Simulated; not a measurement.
# HfC/BP/TaC: conductance against the thickness of the layer, part 7 of 7

How fast does the current through HfC/BP/TaC fall with each added layer? The lower electrode is HfC rock salt(111), the upper one TaC rock salt(111); the barrier is BP zinc blende(111) (whole bilayers). In the first transport cell, after relaxation, the nearest pair of electrode and barrier is C–P at 2.42 Å, at a slant, at the lower face and C–B at 2.90 Å, at a slant, too long for a bond, at the upper one. A gap without bonds adds to the barrier. All share a net of side 3.217 Å, which strains the lower electrode by -2.2 %, the upper one by +1.6 % and the barrier by +0.0 %, against typed lattice constants near PBE's. The first steps treat the bulk electrodes alone.

PBE DFT, plane waves, PAW files (the session's first sound run).

So far. Step 10 (Conductance on a fine mesh, atomic planes in the …): G = 1.9e12 S/m² (1/G = 0.525 Ω µm²), 0.59 times the step before of this kind. The largest error estimate is 56 %, from the leads' potential steps. In the worse lead the potential repeats within 87 meV, which the program flags as too much for a lead, so G carries that doubt. Step 12 (Decay with thickness): From the end points alone, β = ln(3.04e+13 / 1.91e+12) / 10.68 Å = 2.77 / 10.68 Å = 0.26 Å⁻¹.

The structure was built from a prototype and need not be the compound's stable phase.

## (13) The same cell, other settings, 36 atoms

This step: PBE DFT, plane waves, PAW files; ballistic transmission by layer matching between semi-infinite leads; changed: magnetization = {"spin_polarized": true}.

System of this step: HfC/BP/TaC. The cell holds 36 atoms: 16 C, 7 Hf, 3 P, 3 B and 7 Ta. Cell: a = 3.217 Å, b = 3.217 Å, c = 60.002 Å, α = 90.0°, β = 90.0°, γ = 120.0°. Regions: left electrode, 15 atoms (8 C and 7 Hf); barrier, 6 atoms (3 P and 3 B); right electrode, 15 atoms (8 C and 7 Ta). Vacuum lies along c.

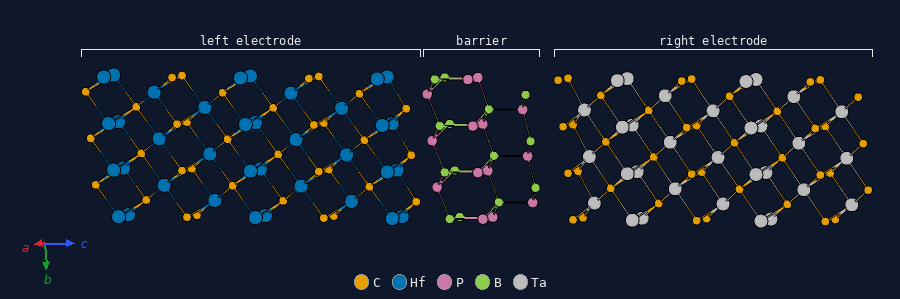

The cell of this step (carbon orange, hafnium blue, phosphorus pink, boron green, tantalum light grey). Bonds to atoms that aren't drawn are left out. 1×3×1 cells are drawn. Some periodic images of atoms are drawn too.

This run repeats an earlier one, its twin (the spectrum run, 6 atomic planes between the electrodes), with two settings changed (starting moments or atoms, magnetization.spin_polarized; files written aside). It is meant to test how the run responds and whether spin polarisation matters. Where the input is shown as a difference, that is against the step before, not the twin.

Input file input.yaml:

```yaml
crystal:
  lattice:
    - [3.217, 0.0, 0.0]
    - [-1.6085, 2.786003724, 0.0]
    - [0.0, 0.0, 60.0024407756]
  atoms:
    - { symbol: C, position: [0.66666667, 0.33333333, 0.1166619209], spin: -4.0 }
    - { symbol: Hf, position: [0.0, 0.0, 0.1392967489], spin: 2.0 }
    - { symbol: C, position: [0.33333333, 0.66666667, 0.1619315769], spin: 4.0 }
    - { symbol: Hf, position: [0.66666667, 0.33333333, 0.1845664049], spin: -1.0 }
    - { symbol: C, position: [0.0, 0.0, 0.2072012329], spin: -2.0 }
    - { symbol: Hf, position: [0.33333333, 0.66666667, 0.2298360609], spin: -1.0 }
    - { symbol: C, position: [0.66666667, 0.33333333, 0.2524708889], spin: 1.0 }
    - { symbol: Hf, position: [0.0, 0.0, 0.2751057169], spin: -4.0 }
    - { symbol: C, position: [0.33333333, 0.66666667, 0.2977405449], spin: 1.0 }
    - { symbol: Hf, position: [0.66666667, 0.33333333, 0.3203753729], spin: 2.0 }
    - { symbol: C, position: [0.0, 0.0, 0.3430102009], spin: -1.0 }
    - { symbol: Hf, position: [0.33333333, 0.66666667, 0.3656450289], spin: -4.0 }
    - { symbol: C, position: [0.66666667, 0.33333333, 0.3882798569], spin: -4.0 }
    - { symbol: Hf, position: [0.0, 0.0, 0.4109146849], spin: -2.0 }
    - { symbol: C, position: [0.33333333, 0.66666667, 0.4297617031], spin: 2.0 }
    - { symbol: P, position: [0.66666667, 0.33333333, 0.4554875449], spin: -4.0 }
    - { symbol: B, position: [0.0, 0.0, 0.4679500127], spin: 1.0 }
    - { symbol: P, position: [0.0, 0.0, 0.5008526181], spin: -2.0 }
    - { symbol: B, position: [0.33333333, 0.66666667, 0.5117059255], spin: -2.0 }
    - { symbol: P, position: [0.33333333, 0.66666667, 0.5453672087], spin: -4.0 }
    - { symbol: B, position: [0.66666667, 0.33333333, 0.5532179938], spin: -1.0 }
    - { symbol: C, position: [0.0, 0.0, 0.5903602877], spin: 1.0 }
    - { symbol: Ta, position: [0.33333333, 0.66666667, 0.6066223035], spin: -1.0 }
    - { symbol: C, position: [0.66666667, 0.33333333, 0.6279081324], spin: 0.5 }
    - { symbol: Ta, position: [0.0, 0.0, 0.6491939613], spin: -4.0 }
    - { symbol: C, position: [0.33333333, 0.66666667, 0.6704797902], spin: -0.5 }
    - { symbol: Ta, position: [0.66666667, 0.33333333, 0.6917656191], spin: 0.5 }
    - { symbol: C, position: [0.0, 0.0, 0.713051448], spin: 4.0 }
    - { symbol: Ta, position: [0.33333333, 0.66666667, 0.7343372768], spin: 2.0 }
    - { symbol: C, position: [0.66666667, 0.33333333, 0.7556231057], spin: -1.0 }
    - { symbol: Ta, position: [0.0, 0.0, 0.7769089346], spin: 0.5 }
    - { symbol: C, position: [0.33333333, 0.66666667, 0.7981947635], spin: -1.0 }
    - { symbol: Ta, position: [0.66666667, 0.33333333, 0.8194805924], spin: 2.0 }
    - { symbol: C, position: [0.0, 0.0, 0.8407664213], spin: 2.0 }
    - { symbol: Ta, position: [0.33333333, 0.66666667, 0.8620522502], spin: 1.0 }
    - { symbol: C, position: [0.66666667, 0.33333333, 0.8833380791], spin: -4.0 }
kpoints:
  mp_grid: { grid: [12, 12, 1] }
scf:
  occupations: { method: fermi_dirac, width: 0.1 }
  max_iter: 150
hamiltonian:
  xc: pbe
output:
  transmission:
    kmesh: [12, 12]
    e_range: [-2.5, 2.5]
    de: 0.1
    leads: [[6, 8], [28, 30]]
  dos: { projected: true, e_range: [-6, 5], de: 0.05 }
  write_potential: true
  write_density: true
  volumetric_format: npy
magnetization:
  spin_polarized: true
```

The run is started by

```console
dft run input.yaml --threads 4 --pin off --max-ram 10240MiB --backend cpu --events-out ev --progress --plain --runs-dir out
```

Numbers of over 12 decimals in the logs are rounded to 6 here.

What it wrote:

```text
Error: inconsistent input (output.transmission.leads, crystal): the sites of the lead [6, 8] differ in their species, or no multiple of their step up to half the cell repeats the moments and Hubbard potentials there.
List the leads and leave barriers out. Name each by two sites of one ion a step apart, counted from 0. A search, which can't tell a lead from a barrier or a film with its gap, finds:
  [0, 0]  C16Hf7P3B3Ta7, period 60.0024 Å from a height of 0.00 Å
```

The job ended after 0.06 s (4 threads of Intel Xeon 6975P-C (Granite Rapids), shared host; peak memory 0.11 GiB).

The input was rejected at the start.

The program's message: “Error: inconsistent input (output.transmission.leads, crystal): the sites of the lead [6, 8] differ in their species, or no multiple of their step up to half the cell repeats the moments and Hubbard p …”

## (14) The same cell, other settings, 34 atoms

This step: PBE DFT, plane waves, PAW files; ballistic transmission by layer matching between semi-infinite leads; changed: output.transmission.kmesh = [8, 8].

System of this step: HfC/BP/TaC. The cell holds 34 atoms: 16 C, 7 Hf, 2 P, 2 B and 7 Ta. Its edges and angles: a = 3.217 Å, b = 3.217 Å, c = 57.331 Å, α = 90.0°, β = 90.0°, γ = 120.0°. Regions: left electrode, 15 atoms (8 C and 7 Hf); barrier, 4 atoms (2 P and 2 B); right electrode, 15 atoms (8 C and 7 Ta). Vacuum lies along c.

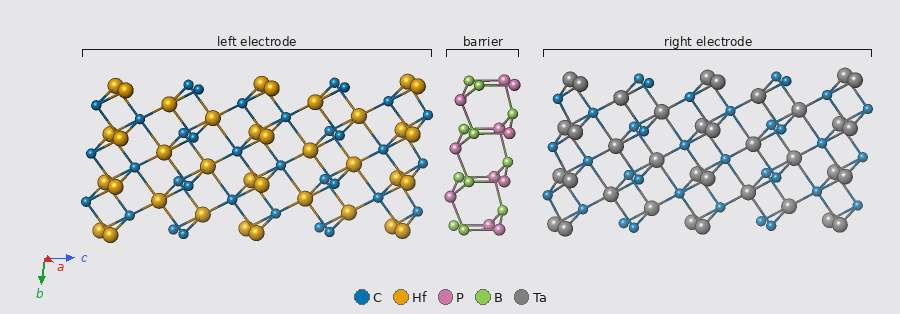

The cell of this step (carbon blue, hafnium orange, phosphorus pink, boron green, tantalum grey). 1×3×1 cells are drawn. Some periodic images of atoms are drawn too.

This run repeats an earlier one, its twin (the conductance run, 4 atomic planes between the electrodes), with one setting changed (output.transmission.kmesh; files written aside). It is meant to test whether the mesh across the current is converged. Where the input is shown as a difference, that is against the step before, not the twin.

Input file input.yaml:

```yaml
crystal:
  lattice:
    - [3.217, 0.0, 0.0]
    - [-1.6085, 2.786003724, 0.0]
    - [0.0, 0.0, 57.3314566921]
  atoms:
    - { symbol: C, position: [0.66666667, 0.33333333, 0.1220970197] }
    - { symbol: Hf, position: [0.0, 0.0, 0.1457863695] }
    - { symbol: C, position: [0.33333333, 0.66666667, 0.1694757192] }
    - { symbol: Hf, position: [0.66666667, 0.33333333, 0.1931650689] }
    - { symbol: C, position: [0.0, 0.0, 0.2168544186] }
    - { symbol: Hf, position: [0.33333333, 0.66666667, 0.2405437683] }
    - { symbol: C, position: [0.66666667, 0.33333333, 0.264233118] }
    - { symbol: Hf, position: [0.0, 0.0, 0.2879224677] }
    - { symbol: C, position: [0.33333333, 0.66666667, 0.3116118174] }
    - { symbol: Hf, position: [0.66666667, 0.33333333, 0.3353011671] }
    - { symbol: C, position: [0.0, 0.0, 0.3589905168] }
    - { symbol: Hf, position: [0.33333333, 0.66666667, 0.3826798665] }
    - { symbol: C, position: [0.66666667, 0.33333333, 0.4063692162] }
    - { symbol: Hf, position: [0.0, 0.0, 0.4300585659] }
    - { symbol: C, position: [0.33333333, 0.66666667, 0.4497836376] }
    - { symbol: P, position: [0.66666667, 0.33333333, 0.4767080067] }
    - { symbol: B, position: [0.0, 0.0, 0.4897510816] }
    - { symbol: P, position: [0.0, 0.0, 0.5241865686] }
    - { symbol: B, position: [0.33333333, 0.66666667, 0.5324031097] }
    - { symbol: C, position: [0.66666667, 0.33333333, 0.5712758057] }
    - { symbol: Ta, position: [0.0, 0.0, 0.5882954437] }
    - { symbol: C, position: [0.33333333, 0.66666667, 0.6105729466] }
    - { symbol: Ta, position: [0.66666667, 0.33333333, 0.6328504494] }
    - { symbol: C, position: [0.0, 0.0, 0.6551279522] }
    - { symbol: Ta, position: [0.33333333, 0.66666667, 0.677405455] }
    - { symbol: C, position: [0.66666667, 0.33333333, 0.6996829578] }
    - { symbol: Ta, position: [0.0, 0.0, 0.7219604606] }
    - { symbol: C, position: [0.33333333, 0.66666667, 0.7442379634] }
    - { symbol: Ta, position: [0.66666667, 0.33333333, 0.7665154662] }
    - { symbol: C, position: [0.0, 0.0, 0.788792969] }
    - { symbol: Ta, position: [0.33333333, 0.66666667, 0.8110704718] }
    - { symbol: C, position: [0.66666667, 0.33333333, 0.8333479746] }
    - { symbol: Ta, position: [0.0, 0.0, 0.8556254774] }
    - { symbol: C, position: [0.33333333, 0.66666667, 0.8779029803] }
kpoints:
  mp_grid: { grid: [12, 12, 1] }
scf:
  occupations: { method: fermi_dirac, width: 0.1 }
  max_iter: 150
hamiltonian:
  xc: pbe
output:
  transmission:
    kmesh: [8, 8]
    e_range: [-0.26, 0.27]
    de: 0.0375
    leads: [[6, 8], [26, 28]]
```

What it wrote:

```text
[...]
Crystal: 34 atoms, lattice volume = 513.837 Å³
Basis set: ecut = 420 eV, 10199 PW (Γ)
Bands: 212, of which v1, the nominal top of the filled ones, is band 177 counted from 1 (176 counted from 0)
Symmetry: 6 space group operations
[...]
k-points: 19 of 144 (time reversal used)
[...]
SCF iter   1: F=—  HF=-185422.086610 eV  |F-HF|=—  |Δ(HF+E_count)|=         —  Δρ=2.54e-2  dr2=5.25e2  ethr=1.77e-3  ⟨swp⟩=7.0  Hψ=17667  notcnv=0  defer=102
[...]
SCF iter  10: F=-185420.460612 eV  HF=-185420.460612 eV  |F-HF|=9.54e-8  |Δ(HF+E_count)|=   1.63e-8  Δρ=1.80e-6  dr2=9.40e-8  ethr=2.83e-11  ⟨swp⟩=18.7  Hψ=22673  notcnv=0
SCF 1 converged in 10 iterations: F = -185420.460612 eV  dr2 = 9.40e-8
[...]
transmission: 43 of 430 steps passed
transmission: 86 of 430 steps passed
[...]
transmission: 430 of 430 steps passed
SCF converged after 10 iterations
Free energy (F): -185420.460612 eV
[...]
Internal energy: -185420.084993 eV  (E = F + TS)
E sigma→0 (E₀):  -185420.272802 eV
Entropy (-TS):   -0.375619 eV (-11.048 meV/atom)
Fermi energy:    12.313001 eV
[...]
--- Band table (eV; the first three rows and the last of 19) ---
  k-point 0: bands = [... 173 lower, 12.4596, 12.4596, 12.5688, 12.5816, 12.5816, 12.8466, 12.9339, 12.9339, ... 31 higher]
  k-point 1: bands = [... 173 lower, 12.2673, 12.5539, 12.6768, 12.7172, 12.7222, 12.8859, 12.9048, 13.0363, ... 31 higher]
  k-point 2: bands = [... 173 lower, 12.0089, 12.1992, 12.3483, 12.4028, 12.5871, 12.6952, 12.7297, 12.8926, ... 31 higher]
  k-point 18: bands = [... 173 lower, 11.6883, 11.7020, 12.1131, 12.9861, 13.0023, 13.0108, 13.2585, 13.3419, ... 31 higher]
--- Transmission ---
  basis      : 85 plane waves across, 43 finite elements along
  points     : 10, standing for a mesh of 8 x 8
[...]
filled         : 61.9 meV over the level at which it is neutral
    channels       : 4.218750e-1 a spin
[...]
slowest decay  : 0.1142 /Å at (0.3750, 0.1250)
[...]
filled         : 7.4 meV over the level at which it is neutral
    channels       : 1.406250e0 a spin
[...]
junction   : crystal 0 to crystal 1, 16.36 to 41.28 Å
    transmission   : 6.837860e-2 a spin
[...]
resistance     : 1.5199e-2 Ω µm² beyond half of each lead's own
```

It took 53 s on 4 threads; peak memory 3.3 GiB.

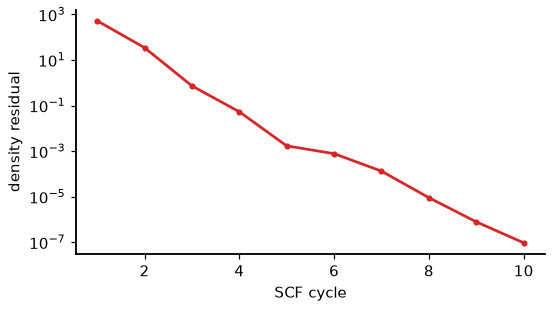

Residual by cycle in this run.

The run finished with changed settings (output.transmission.kmesh = [8, 8]); it serves as a test.

The conductance is 5.9e13 S/m² against 3.0e13 S/m² in the twin: a change of +94 %, at 0.61 times the CPU time.

Side by side:

| quantity | this run | sound run | difference |
| --- | --- | --- | --- |
| transmission at the Fermi level (a spin, zone mean) | 0.068379 | 0.034259 | 0.0341 |
| channels of the lower lead | 0.42188 | 0.30333 | 0.119 |
| channels of the upper lead | 1.4062 | 1.3133 | 0.0929 |
| ballistic conductance of the lower lead (S/m²) | 3.682e14 | 2.559e14 | 1.1e14 |
| ballistic conductance of the upper lead (S/m²) | 1.216e15 | 1.124e15 | 9.2e13 |
| junction conductance (S/m²) | 5.894e13 | 3.041e13 | 2.9e13 |
| resistance-area product beyond the leads (Ω um²) | 0.015199 | 0.030481 | -0.0153 |

One result that differs is the resistance-area product beyond the leads, 0.0152 Ω um² against 0.0305 Ω um².

## (15) Summary of results

| Quantity | Value |
| --- | --- |
| 1/G at 6.97 Å gap | 0.0329 Ω um² |
| 1/G at 17.6 Å gap | 0.525 Ω um² |
| decay constant β | 0.28 Å⁻¹ |

In words: A fit of ln G against d gives β = 0.28 Å⁻¹, and step by step the slopes are 0.07, 0.49, 0.28 and 0.20 Å⁻¹. They differ by more than a fifth, so the fit is an average; how much of this is a real bend and how much error of the runs wasn't traced. A transmission of 0.031 across 9.6 Å is too high for tunnelling deep in a gap, so the spacer works as a low barrier at best. The program's largest error estimate on these conductances is 79 %, from the leads' potential steps, in the run that gave 6.8e12 S/m². In 5 of these 5 runs a lead's potential steps by more than 25 meV, which the program flags as too much. No spin-orbit coupling, phonons, disorder or image charges enter; the interfaces are ordered, one cell wide and lattice-matched by strain. Semilocal gaps are too small, which can bring a band edge of the barrier nearer to the Fermi level than it is.

[Logs are printed without paths, hosts, clocks, repeated set-up lines and the standing remarks that a program may print on its own settings, such as how far it seeks lower states.]

[Hosts, paths, dates, database ids (printed as entryN), source tags and the programs' standing remarks are cut or masked in the printed files.]
